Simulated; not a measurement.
Run report: AlSiH₄ClO₂, molecular dynamics (part 1 of 2)

AlSiH₄ClO₂, computed with RKS LDA/STO-3G.

It belongs to a series of runs on one base structure; here: dynamics from the start. Figures and captions count atoms from 1; the log counts them from 0 in places.

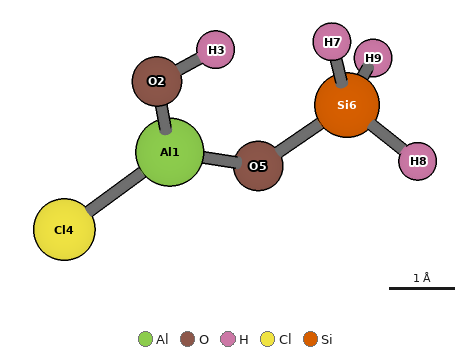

Fig. 1: The input geometry (ball-and-stick view, seen at an oblique angle; atoms are numbered from 1 in the order of the input). Sticks mark near contacts. Bond lengths as drawn: Al–Cl 2.07 Å, Al–O 1.68 to 1.70 Å, H–O 1.03 Å, H–Si 1.45 to 1.47 Å and O–Si 1.70 Å.

Key numbers

```csv
quantity,value
outcome,finished
mean temperature over the second half,249 K
trajectory,"150 steps, 75 fs"
ensemble,nvt_nose_hoover
temperature in the input,500.0 K
time step,0.5 fs
potential energy (last step),−30662.4624 eV
mean-field energy (last step),−30662.4624 eV
largest force (length of the vector) (last step),1.211 eV/Å
hardware,"1 thread of Intel Xeon @ 2.90GHz (Ice Lake), 16 GiB of memory available, shared host"
wall time,2.9 min
peak memory,0.11 GiB
```

Notes

So short a trajectory is not equilibrated. The thermostat's set value was ramped during the run, so the run isn't at equilibrium.

Input file
```yaml
crystal:
  periodic: [false, false, false]
  atoms:
    - { symbol: Al, position_ang: [-0.00739, -0.072545, -0.109365] }
    - { symbol: O, position_ang: [0.004982, -0.53478, 1.523384] }
    - { symbol: H, position_ang: [-0.898924, -1.012445, 1.649351] }
    - { symbol: Cl, position_ang: [1.670327, 0.919642, -0.793467] }
    - { symbol: O, position_ang: [-1.224576, -0.339944, -1.240125] }
    - { symbol: Si, position_ang: [-2.634295, -1.123627, -0.709235] }
    - { symbol: H, position_ang: [-2.555447, -1.569457, 0.684334] }
    - { symbol: H, position_ang: [-3.766629, -0.217076, -0.821939] }
    - { symbol: H, position_ang: [-2.870648, -2.291467, -1.542738] }
basis:
  gaussian: { orbitals: STO-3G }
hamiltonian:
  xc: lda
md:
  timestep: 0.5
  n_steps: 150
  ensemble: nvt_nose_hoover
  temperature: 500.0
  initial_velocities: maxwell_boltzmann
  seed: 130013
  nose_hoover: { tau: 100.0, chain_length: 1 }
  temperature_schedule:
    - { n_steps: 37, end_temperature: 500.0 }
    - { n_steps: 113, end_temperature: 10.0 }
```

Launched with:
```bash
dft run input.yaml --threads 1 --pin off --max-ram 2048MiB --backend cpu --events-out ev --progress --plain --runs-dir out
```

Output
```
Engine: dft, x86_64-unknown-linux-gnu
Functional definition: SPW92
  exchange = slater_x
  correlation = pw_c
540 factors; integrals over basis functions are off by at most 1.4e-5 eV
mean field evaluation 1: about -30656.6391 eV, gradient 4.2e1 eV
mean field evaluation 2: about -30638.7411 eV, gradient 9.0e1 eV
mean field evaluation 4: about -30662.6697 eV, gradient 3.5e0 eV
mean field evaluation 8: about -30662.6638 eV, gradient 3.5e-1 eV
mean field evaluation 16: about -30662.6642 eV, gradient 2.7e-5 eV
mean field -30662.66423574 eV, -1126.8321267630 hartree, gradient 2.7e-5 eV, S^2 0.000000; 0 other end points of the search recorded, 0 dependent functions left out
the calculation of the forces begins
reference -30662.66425633 eV, -1126.8321275199 hartree; 32, 32 occupied and 9, 9 virtual orbitals, 540 factors
md step     0: t =     0.00 fs  T =   500.0 K (target 500.0 K)  F+E_penalty+E_count = -30662.66423574 eV  E_kin = 0.452410 eV  conserved = -30662.21182574 eV  (24 SCF iters)
these checks for a lower state are left out or cut short: starts, cluster_reference, orbital_swaps, neighbouring_geometries, increment
540 factors; integrals over basis functions are off by at most 1.4e-5 eV
mean field -30662.65840005 eV, -1126.8319123055 hartree, gradient 1.4e-5 eV, S^2 0.000000; 0 other end points of the search recorded, 0 dependent functions left out
the calculation of the forces begins
reference -30662.65842063 eV, -1126.8319130616 hartree; 32, 32 occupied and 9, 9 virtual orbitals, 540 factors
md step     1: t =     0.50 fs  T =   493.7 K (target 500.0 K)  F+E_penalty+E_count = -30662.65840005 eV  E_kin = 0.446688 eV  conserved = -30662.21171248 eV  (26 SCF iters)
[... from here on the SCF iterations and repeated set-up lines of each step are left out, up to the last step ...]
md step     2: t =     1.00 fs  T =   475.9 K (target 500.0 K)  F+E_penalty+E_count = -30662.64215790 eV  E_kin = 0.430649 eV  conserved = -30662.21150953 eV  (26 SCF iters)
md step     3: t =     1.50 fs  T =   450.1 K (target 500.0 K)  F+E_penalty+E_count = -30662.61855236 eV  E_kin = 0.407283 eV  conserved = -30662.21127127 eV  (26 SCF iters)
md step     4: t =     2.00 fs  T =   420.2 K (target 500.0 K)  F+E_penalty+E_count = -30662.59125611 eV  E_kin = 0.380215 eV  conserved = -30662.21104622 eV  (26 SCF iters)
md step     5: t =     2.50 fs  T =   390.1 K (target 500.0 K)  F+E_penalty+E_count = -30662.56379768 eV  E_kin = 0.352939 eV  conserved = -30662.21086959 eV  (26 SCF iters)
md step     6: t =     3.00 fs  T =   362.8 K (target 500.0 K)  F+E_penalty+E_count = -30662.53899517 eV  E_kin = 0.328256 eV  conserved = -30662.21075911 eV  (26 SCF iters)
md step     7: t =     3.50 fs  T =   340.4 K (target 500.0 K)  F+E_penalty+E_count = -30662.51864280 eV  E_kin = 0.307956 eV  conserved = -30662.21072059 eV  (26 SCF iters)
md step     8: t =     4.00 fs  T =   323.5 K (target 500.0 K)  F+E_penalty+E_count = -30662.50340336 eV  E_kin = 0.292704 eV  conserved = -30662.21075005 eV  (26 SCF iters)
md step     9: t =     4.50 fs  T =   311.8 K (target 500.0 K)  F+E_penalty+E_count = -30662.49285641 eV  E_kin = 0.282090 eV  conserved = -30662.21083838 eV  (26 SCF iters)
md step    10: t =     5.00 fs  T =   303.7 K (target 500.0 K)  F+E_penalty+E_count = -30662.48565101 eV  E_kin = 0.274779 eV  conserved = -30662.21096949 eV  (26 SCF iters)
md step    11: t =     5.50 fs  T =   297.0 K (target 500.0 K)  F+E_penalty+E_count = -30662.47976096 eV  E_kin = 0.268768 eV  conserved = -30662.21112134 eV  (26 SCF iters)
md step    12: t =     6.00 fs  T =   289.3 K (target 500.0 K)  F+E_penalty+E_count = -30662.47284782 eV  E_kin = 0.261747 eV  conserved = -30662.21126411 eV  (26 SCF iters)
md step    13: t =     6.50 fs  T =   278.1 K (target 500.0 K)  F+E_penalty+E_count = -30662.46274650 eV  E_kin = 0.251588 eV  conserved = -30662.21136201 eV  (26 SCF iters)
md step    14: t =     7.00 fs  T =   261.8 K (target 500.0 K)  F+E_penalty+E_count = -30662.44804147 eV  E_kin = 0.236910 eV  conserved = -30662.21137751 eV  (26 SCF iters)
md step    15: t =     7.50 fs  T =   240.5 K (target 500.0 K)  F+E_penalty+E_count = -30662.42863808 eV  E_kin = 0.217645 eV  conserved = -30662.21128522 eV  (26 SCF iters)
md step    16: t =     8.00 fs  T =   215.9 K (target 500.0 K)  F+E_penalty+E_count = -30662.40613518 eV  E_kin = 0.195388 eV  conserved = -30662.21108581 eV  (27 SCF iters)
md step    17: t =     8.50 fs  T =   191.6 K (target 500.0 K)  F+E_penalty+E_count = -30662.38377583 eV  E_kin = 0.173343 eV  conserved = -30662.21081818 eV  (22 SCF iters)
md step    18: t =     9.00 fs  T =   172.1 K (target 500.0 K)  F+E_penalty+E_count = -30662.36581380 eV  E_kin = 0.155689 eV  conserved = -30662.21055672 eV  (24 SCF iters)
md step    19: t =     9.50 fs  T =   161.8 K (target 500.0 K)  F+E_penalty+E_count = -30662.35635149 eV  E_kin = 0.146443 eV  conserved = -30662.21038914 eV  (22 SCF iters)
md step    20: t =    10.00 fs  T =   163.7 K (target 500.0 K)  F+E_penalty+E_count = -30662.35799336 eV  E_kin = 0.148145 eV  conserved = -30662.21038064 eV  (22 SCF iters)
md step    21: t =    10.50 fs  T =   177.8 K (target 500.0 K)  F+E_penalty+E_count = -30662.37085144 eV  E_kin = 0.160898 eV  conserved = -30662.21054481 eV  (22 SCF iters)
md step    22: t =    11.00 fs  T =   201.3 K (target 500.0 K)  F+E_penalty+E_count = -30662.39235302 eV  E_kin = 0.182183 eV  conserved = -30662.21083321 eV  (22 SCF iters)
md step    23: t =    11.50 fs  T =   229.4 K (target 500.0 K)  F+E_penalty+E_count = -30662.41797098 eV  E_kin = 0.207563 eV  conserved = -30662.21115878 eV  (27 SCF iters)
md step    24: t =    12.00 fs  T =   256.4 K (target 500.0 K)  F+E_penalty+E_count = -30662.44256367 eV  E_kin = 0.231989 eV  conserved = -30662.21142973 eV  (27 SCF iters)
md step    25: t =    12.50 fs  T =   277.6 K (target 500.0 K)  F+E_penalty+E_count = -30662.46179788 eV  E_kin = 0.251192 eV  conserved = -30662.21158154 eV  (27 SCF iters)
md step    26: t =    13.00 fs  T =   290.3 K (target 500.0 K)  F+E_penalty+E_count = -30662.47316878 eV  E_kin = 0.262686 eV  conserved = -30662.21159266 eV  (27 SCF iters)
md step    27: t =    13.50 fs  T =   294.1 K (target 500.0 K)  F+E_penalty+E_count = -30662.47637022 eV  E_kin = 0.266142 eV  conserved = -30662.21148148 eV  (28 SCF iters)
md step    28: t =    14.00 fs  T =   290.8 K (target 500.0 K)  F+E_penalty+E_count = -30662.47303745 eV  E_kin = 0.263146 eV  conserved = -30662.21129329 eV  (28 SCF iters)
md step    29: t =    14.50 fs  T =   283.5 K (target 500.0 K)  F+E_penalty+E_count = -30662.46605633 eV  E_kin = 0.256527 eV  conserved = -30662.21108280 eV  (28 SCF iters)
md step    30: t =    15.00 fs  T =   275.8 K (target 500.0 K)  F+E_penalty+E_count = -30662.45869996 eV  E_kin = 0.249506 eV  conserved = -30662.21090067 eV  (27 SCF iters)
md step    31: t =    15.50 fs  T =   270.7 K (target 500.0 K)  F+E_penalty+E_count = -30662.45382197 eV  E_kin = 0.244900 eV  conserved = -30662.21078394 eV  (27 SCF iters)
md step    32: t =    16.00 fs  T =   270.3 K (target 500.0 K)  F+E_penalty+E_count = -30662.45326597 eV  E_kin = 0.244538 eV  conserved = -30662.21074968 eV  (27 SCF iters)
md step    33: t =    16.50 fs  T =   275.2 K (target 500.0 K)  F+E_penalty+E_count = -30662.45757275 eV  E_kin = 0.248963 eV  conserved = -30662.21079719 eV  (27 SCF iters)
md step    34: t =    17.00 fs  T =   284.5 K (target 500.0 K)  F+E_penalty+E_count = -30662.46598034 eV  E_kin = 0.257433 eV  conserved = -30662.21091091 eV  (27 SCF iters)
md step    35: t =    17.50 fs  T =   296.4 K (target 500.0 K)  F+E_penalty+E_count = -30662.47666793 eV  E_kin = 0.268155 eV  conserved = -30662.21106590 eV  (27 SCF iters)
md step    36: t =    18.00 fs  T =   308.0 K (target 500.0 K)  F+E_penalty+E_count = -30662.48716075 eV  E_kin = 0.278682 eV  conserved = -30662.21123319 eV  (27 SCF iters)
md step    37: t =    18.50 fs  T =   316.5 K (target 500.0 K)  F+E_penalty+E_count = -30662.49480810 eV  E_kin = 0.286394 eV  conserved = -30662.21138250 eV  (24 SCF iters)
md step    38: t =    19.00 fs  T =   319.4 K (target 497.8 K)  F+E_penalty+E_count = -30662.49726873 eV  E_kin = 0.288973 eV  conserved = -30662.21148733 eV  (27 SCF iters)
md step    39: t =    19.50 fs  T =   314.8 K (target 493.5 K)  F+E_penalty+E_count = -30662.49294969 eV  E_kin = 0.284845 eV  conserved = -30662.21152417 eV  (27 SCF iters)
md step    40: t =    20.00 fs  T =   302.3 K (target 489.2 K)  F+E_penalty+E_count = -30662.48137832 eV  E_kin = 0.273549 eV  conserved = -30662.21147538 eV  (27 SCF iters)
md step    41: t =    20.50 fs  T =   282.9 K (target 484.8 K)  F+E_penalty+E_count = -30662.46346374 eV  E_kin = 0.255995 eV  conserved = -30662.21133471 eV  (27 SCF iters)
md step    42: t =    21.00 fs  T =   259.2 K (target 480.5 K)  F+E_penalty+E_count = -30662.44155834 eV  E_kin = 0.234515 eV  conserved = -30662.21111736 eV  (27 SCF iters)
md step    43: t =    21.50 fs  T =   234.9 K (target 476.2 K)  F+E_penalty+E_count = -30662.41918198 eV  E_kin = 0.212585 eV  conserved = -30662.21086694 eV  (27 SCF iters)
md step    44: t =    22.00 fs  T =   214.5 K (target 471.8 K)  F+E_penalty+E_count = -30662.40031904 eV  E_kin = 0.194121 eV  conserved = -30662.21065022 eV  (21 SCF iters)
md step    45: t =    22.50 fs  T =   201.7 K (target 467.5 K)  F+E_penalty+E_count = -30662.38838064 eV  E_kin = 0.182472 eV  conserved = -30662.21053538 eV  (21 SCF iters)
md step    46: t =    23.00 fs  T =   198.3 K (target 463.1 K)  F+E_penalty+E_count = -30662.38516427 eV  E_kin = 0.179402 eV  conserved = -30662.21056219 eV  (20 SCF iters)
md step    47: t =    23.50 fs  T =   203.9 K (target 458.8 K)  F+E_penalty+E_count = -30662.39025356 eV  E_kin = 0.184510 eV  conserved = -30662.21072176 eV  (21 SCF iters)
md step    48: t =    24.00 fs  T =   215.9 K (target 454.5 K)  F+E_penalty+E_count = -30662.40115191 eV  E_kin = 0.195362 eV  conserved = -30662.21096027 eV  (21 SCF iters)
md step    49: t =    24.50 fs  T =   230.2 K (target 450.1 K)  F+E_penalty+E_count = -30662.41410050 eV  E_kin = 0.208278 eV  conserved = -30662.21120264 eV  (21 SCF iters)
md step    50: t =    25.00 fs  T =   242.5 K (target 445.8 K)  F+E_penalty+E_count = -30662.42523047 eV  E_kin = 0.219456 eV  conserved = -30662.21138176 eV  (21 SCF iters)
md step    51: t =    25.50 fs  T =   249.8 K (target 441.5 K)  F+E_penalty+E_count = -30662.43161462 eV  E_kin = 0.226005 eV  conserved = -30662.21145751 eV  (25 SCF iters)
md step    52: t =    26.00 fs  T =   250.4 K (target 437.1 K)  F+E_penalty+E_count = -30662.43191895 eV  E_kin = 0.226596 eV  conserved = -30662.21142146 eV  (25 SCF iters)
md step    53: t =    26.50 fs  T =   244.9 K (target 432.8 K)  F+E_penalty+E_count = -30662.42656360 eV  E_kin = 0.221622 eV  conserved = -30662.21129251 eV  (25 SCF iters)
md step    54: t =    27.00 fs  T =   235.4 K (target 428.5 K)  F+E_penalty+E_count = -30662.41745610 eV  E_kin = 0.212950 eV  conserved = -30662.21110663 eV  (25 SCF iters)
md step    55: t =    27.50 fs  T =   224.8 K (target 424.1 K)  F+E_penalty+E_count = -30662.40743325 eV  E_kin = 0.203369 eV  conserved = -30662.21090836 eV  (25 SCF iters)
md step    56: t =    28.00 fs  T =   216.5 K (target 419.8 K)  F+E_penalty+E_count = -30662.39955462 eV  E_kin = 0.195894 eV  conserved = -30662.21074362 eV  (25 SCF iters)
md step    57: t =    28.50 fs  T =   213.4 K (target 415.4 K)  F+E_penalty+E_count = -30662.39638611 eV  E_kin = 0.193058 eV  conserved = -30662.21064796 eV  (24 SCF iters)
md step    58: t =    29.00 fs  T =   217.0 K (target 411.1 K)  F+E_penalty+E_count = -30662.39942688 eV  E_kin = 0.196347 eV  conserved = -30662.21064080 eV  (26 SCF iters)
md step    59: t =    29.50 fs  T =   227.6 K (target 406.8 K)  F+E_penalty+E_count = -30662.40879681 eV  E_kin = 0.205892 eV  conserved = -30662.21072073 eV  (26 SCF iters)
md step    60: t =    30.00 fs  T =   243.7 K (target 402.4 K)  F+E_penalty+E_count = -30662.42325100 eV  E_kin = 0.220473 eV  conserved = -30662.21086828 eV  (26 SCF iters)
md step    61: t =    30.50 fs  T =   262.8 K (target 398.1 K)  F+E_penalty+E_count = -30662.44048612 eV  E_kin = 0.237824 eV  conserved = -30662.21105250 eV  (26 SCF iters)
md step    62: t =    31.00 fs  T =   281.9 K (target 393.8 K)  F+E_penalty+E_count = -30662.45763139 eV  E_kin = 0.255107 eV  conserved = -30662.21124023 eV  (26 SCF iters)
md step    63: t =    31.50 fs  T =   297.8 K (target 389.4 K)  F+E_penalty+E_count = -30662.47179139 eV  E_kin = 0.269460 eV  conserved = -30662.21139853 eV  (26 SCF iters)
md step    64: t =    32.00 fs  T =   307.8 K (target 385.1 K)  F+E_penalty+E_count = -30662.48056467 eV  E_kin = 0.278502 eV  conserved = -30662.21149962 eV  (26 SCF iters)
md step    65: t =    32.50 fs  T =   310.3 K (target 380.8 K)  F+E_penalty+E_count = -30662.48249105 eV  E_kin = 0.280787 eV  conserved = -30662.21152055 eV  (26 SCF iters)
md step    66: t =    33.00 fs  T =   305.2 K (target 376.4 K)  F+E_penalty+E_count = -30662.47740297 eV  E_kin = 0.276153 eV  conserved = -30662.21144787 eV  (26 SCF iters)
md step    67: t =    33.50 fs  T =   293.9 K (target 372.1 K)  F+E_penalty+E_count = -30662.46660392 eV  E_kin = 0.265888 eV  conserved = -30662.21128729 eV  (26 SCF iters)
md step    68: t =    34.00 fs  T =   279.2 K (target 367.7 K)  F+E_penalty+E_count = -30662.45274337 eV  E_kin = 0.252603 eV  conserved = -30662.21107152 eV  (26 SCF iters)
md step    69: t =    34.50 fs  T =   264.9 K (target 363.4 K)  F+E_penalty+E_count = -30662.43927983 eV  E_kin = 0.239698 eV  conserved = -30662.21085747 eV  (26 SCF iters)
md step    70: t =    35.00 fs  T =   254.7 K (target 359.1 K)  F+E_penalty+E_count = -30662.42957280 eV  E_kin = 0.230468 eV  conserved = -30662.21071283 eV  (26 SCF iters)
md step    71: t =    35.50 fs  T =   251.0 K (target 354.7 K)  F+E_penalty+E_count = -30662.42585083 eV  E_kin = 0.227098 eV  conserved = -30662.21068730 eV  (26 SCF iters)
md step    72: t =    36.00 fs  T =   254.1 K (target 350.4 K)  F+E_penalty+E_count = -30662.42847091 eV  E_kin = 0.229948 eV  conserved = -30662.21078734 eV  (26 SCF iters)
md step    73: t =    36.50 fs  T =   262.4 K (target 346.1 K)  F+E_penalty+E_count = -30662.43582166 eV  E_kin = 0.237452 eV  conserved = -30662.21097405 eV  (26 SCF iters)
md step    74: t =    37.00 fs  T =   272.7 K (target 341.7 K)  F+E_penalty+E_count = -30662.44492194 eV  E_kin = 0.246700 eV  conserved = -30662.21118079 eV  (26 SCF iters)
md step    75: t =    37.50 fs  T =   281.2 K (target 337.4 K)  F+E_penalty+E_count = -30662.45244253 eV  E_kin = 0.254429 eV  conserved = -30662.21134281 eV  (26 SCF iters)
md step    76: t =    38.00 fs  T =   285.1 K (target 333.1 K)  F+E_penalty+E_count = -30662.45571368 eV  E_kin = 0.258004 eV  conserved = -30662.21141900 eV  (24 SCF iters)
md step    77: t =    38.50 fs  T =   283.0 K (target 328.7 K)  F+E_penalty+E_count = -30662.45338030 eV  E_kin = 0.256073 eV  conserved = -30662.21140049 eV  (26 SCF iters)
md step    78: t =    39.00 fs  T =   274.9 K (target 324.4 K)  F+E_penalty+E_count = -30662.44558121 eV  E_kin = 0.248751 eV  conserved = -30662.21130138 eV  (26 SCF iters)
md step    79: t =    39.50 fs  T =   262.4 K (target 320.0 K)  F+E_penalty+E_count = -30662.43374261 eV  E_kin = 0.237428 eV  conserved = -30662.21115272 eV  (26 SCF iters)
md step    80: t =    40.00 fs  T =   247.9 K (target 315.7 K)  F+E_penalty+E_count = -30662.42012567 eV  E_kin = 0.224326 eV  conserved = -30662.21098748 eV  (26 SCF iters)
md step    81: t =    40.50 fs  T =   234.3 K (target 311.4 K)  F+E_penalty+E_count = -30662.40729721 eV  E_kin = 0.211980 eV  conserved = -30662.21083701 eV  (26 SCF iters)
md step    82: t =    41.00 fs  T =   224.1 K (target 307.0 K)  F+E_penalty+E_count = -30662.39762321 eV  E_kin = 0.202735 eV  conserved = -30662.21072684 eV  (26 SCF iters)
md step    83: t =    41.50 fs  T =   219.2 K (target 302.7 K)  F+E_penalty+E_count = -30662.39286122 eV  E_kin = 0.198339 eV  conserved = -30662.21067216 eV  (26 SCF iters)
md step    84: t =    42.00 fs  T =   220.7 K (target 298.4 K)  F+E_penalty+E_count = -30662.39389830 eV  E_kin = 0.199680 eV  conserved = -30662.21067911 eV  (26 SCF iters)
md step    85: t =    42.50 fs  T =   228.4 K (target 294.0 K)  F+E_penalty+E_count = -30662.40063834 eV  E_kin = 0.206674 eV  conserved = -30662.21074553 eV  (26 SCF iters)
md step    86: t =    43.00 fs  T =   241.2 K (target 289.7 K)  F+E_penalty+E_count = -30662.41202820 eV  E_kin = 0.218285 eV  conserved = -30662.21086219 eV  (26 SCF iters)
md step    87: t =    43.50 fs  T =   257.1 K (target 285.4 K)  F+E_penalty+E_count = -30662.42620643 eV  E_kin = 0.232671 eV  conserved = -30662.21101388 eV  (25 SCF iters)
md step    88: t =    44.00 fs  T =   273.5 K (target 281.0 K)  F+E_penalty+E_count = -30662.44076324 eV  E_kin = 0.247450 eV  conserved = -30662.21117611 eV  (26 SCF iters)
md step    89: t =    44.50 fs  T =   287.4 K (target 276.7 K)  F+E_penalty+E_count = -30662.45312377 eV  E_kin = 0.260073 eV  conserved = -30662.21131976 eV  (26 SCF iters)
md step    90: t =    45.00 fs  T =   296.5 K (target 272.3 K)  F+E_penalty+E_count = -30662.46102727 eV  E_kin = 0.268307 eV  conserved = -30662.21141186 eV  (26 SCF iters)
md step    91: t =    45.50 fs  T =   299.2 K (target 268.0 K)  F+E_penalty+E_count = -30662.46304938 eV  E_kin = 0.270747 eV  conserved = -30662.21142329 eV  (26 SCF iters)
md step    92: t =    46.00 fs  T =   295.4 K (target 263.7 K)  F+E_penalty+E_count = -30662.45903794 eV  E_kin = 0.267243 eV  conserved = -30662.21134243 eV  (26 SCF iters)
md step    93: t =    46.50 fs  T =   286.3 K (target 259.3 K)  F+E_penalty+E_count = -30662.45027696 eV  E_kin = 0.259056 eV  conserved = -30662.21118482 eV  (26 SCF iters)
md step    94: t =    47.00 fs  T =   274.7 K (target 255.0 K)  F+E_penalty+E_count = -30662.43922584 eV  E_kin = 0.248594 eV  conserved = -30662.21099611 eV  (26 SCF iters)
md step    95: t =    47.50 fs  T =   263.8 K (target 250.7 K)  F+E_penalty+E_count = -30662.42880658 eV  E_kin = 0.238714 eV  conserved = -30662.21083985 eV  (24 SCF iters)
md step    96: t =    48.00 fs  T =   256.2 K (target 246.3 K)  F+E_penalty+E_count = -30662.42142976 eV  E_kin = 0.231772 eV  conserved = -30662.21077332 eV  (26 SCF iters)
md step    97: t =    48.50 fs  T =   252.9 K (target 242.0 K)  F+E_penalty+E_count = -30662.41813081 eV  E_kin = 0.228787 eV  conserved = -30662.21082016 eV  (26 SCF iters)
md step    98: t =    49.00 fs  T =   253.2 K (target 237.7 K)  F+E_penalty+E_count = -30662.41820840 eV  E_kin = 0.229083 eV  conserved = -30662.21095980 eV  (26 SCF iters)
md step    99: t =    49.50 fs  T =   254.9 K (target 233.3 K)  F+E_penalty+E_count = -30662.41953703 eV  E_kin = 0.230593 eV  conserved = -30662.21113624 eV  (26 SCF iters)
md step   100: t =    50.00 fs  T =   254.9 K (target 229.0 K)  F+E_penalty+E_count = -30662.41941077 eV  E_kin = 0.230678 eV  conserved = -30662.21128390 eV  (26 SCF iters)
md step   101: t =    50.50 fs  T =   251.0 K (target 224.6 K)  F+E_penalty+E_count = -30662.41553557 eV  E_kin = 0.227086 eV  conserved = -30662.21135495 eV  (26 SCF iters)
md step   102: t =    51.00 fs  T =   241.7 K (target 220.3 K)  F+E_penalty+E_count = -30662.40677061 eV  E_kin = 0.218687 eV  conserved = -30662.21133267 eV  (26 SCF iters)
md step   103: t =    51.50 fs  T =   227.4 K (target 216.0 K)  F+E_penalty+E_count = -30662.39339926 eV  E_kin = 0.205743 eV  conserved = -30662.21123128 eV  (26 SCF iters)
md step   104: t =    52.00 fs  T =   209.7 K (target 211.6 K)  F+E_penalty+E_count = -30662.37692897 eV  E_kin = 0.189723 eV  conserved = -30662.21108453 eV  (27 SCF iters)
md step   105: t =    52.50 fs  T =   191.0 K (target 207.3 K)  F+E_penalty+E_count = -30662.35958254 eV  E_kin = 0.172807 eV  conserved = -30662.21093159 eV  (27 SCF iters)
```
